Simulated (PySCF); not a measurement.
**Es⁶⁶⁺: atomic calculation**

Es⁶⁶⁺, configuration 1s2 2s2 2p6 3s2 3p6 3d10 4s2 4p3, multiplicity 4. Computed at this level: unrestricted PBE0, even-tempered 17s14p7d4f4g, spin-free X2C-1e, Gaussian nucleus (PySCF).

The input:
```python
from pyscf import gto, scf, dft, mp, cc
mol = gto.M(atom="Es 0 0 0", charge=66, spin=3, symmetry="D2h",
            basis=gto.etbs([(0, 17, 11, 2.5), (1, 14, 15, 2.5), (2, 7, 26, 2.5), (3, 4, 69, 2.7), (4, 4, 100, 2.7)]),
            nucmod="G")
mf = dft.UKS(mol, xc="PBE0").sfx2c1e()
mf.irrep_nelec = {'Ag': (6, 6), 'B1g': (1, 1), 'B2g': (1, 1), 'B3g': (1, 1), 'B1u': (3, 2), 'B2u': (3, 2), 'B3u': (3, 2)}
mf.kernel()
```

The script is an equivalent of what the driver set up; the driver started from orbitals of its own, so the log can be shorter than this script's would be, and it computed the properties (radii, ⟨L²⟩, response) afterwards. It held the occupations shell by shell, which the script's counts by irreducible representation don't always enforce.

Hardware: 1 CPU thread, shared host.

The program's output (extracts):
```
damping factor = 0
level_shift factor = 0
DIIS = <class 'pyscf.scf.diis.CDIIS'>
diis_start_cycle = 1
diis_space = 10
diis_damp = 0
SCF conv_tol = 1e-09
SCF conv_tol_grad = None
number electrons alpha = 18  beta = 15
XC functionals = PBE0
    C. Adamo and V. Barone.,  J. Chem. Phys. 110, 6158 (1999)
    M. Ernzerhof and G. E. Scuseria.,  J. Chem. Phys. 110, 5029 (1999)
cycle= 1 E= -29975.3062289286  delta_E= -0.0224  |g|= 0.0386  |ddm|= 0.0446
cycle= 2 E= -29975.3062294978  delta_E= -5.69e-07  |g|= 0.000898  |ddm|= 0.000383
cycle= 3 E= -29975.3062295002  delta_E= -2.42e-09  |g|= 0.000111  |ddm|= 2.86e-05
cycle= 4 E= -29975.3062295003  delta_E= -2.91e-11  |g|= 2.78e-06  |ddm|= 3.16e-06
converged SCF energy = -29975.3062295003  <S^2> = 3.7500048  2S+1 = 4.0000024
```

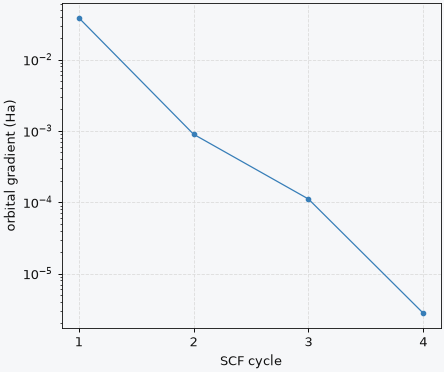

**Figure 1.** Convergence: orbital gradient against the SCF cycle. The residual falls at every step. It goes from 0.039 to 2.8×10⁻⁶ in 4 steps.

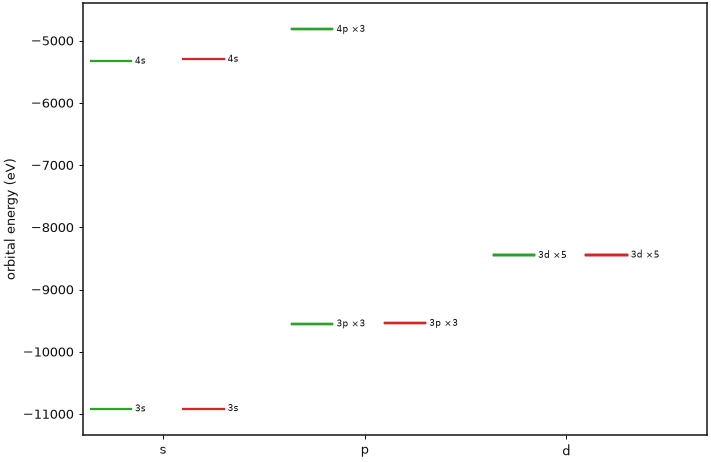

**Figure 2.** Orbital energies of the mean field, from the top down to −10.92 keV, by angular momentum, α spin at the left of each column and β at the right; ×n counts the orbitals under one label. The highest filled orbital is 4p α at −4820 eV, the lowest empty one p β at −4777 eV.

Key numbers:

```
      quantity                    value
       outcome                converged
  total energy      −29975.3062 hartree
          ⟨S²⟩                    3.750
SCF iterations                        4
      CPU time  3.5 s (integrals apart)
```
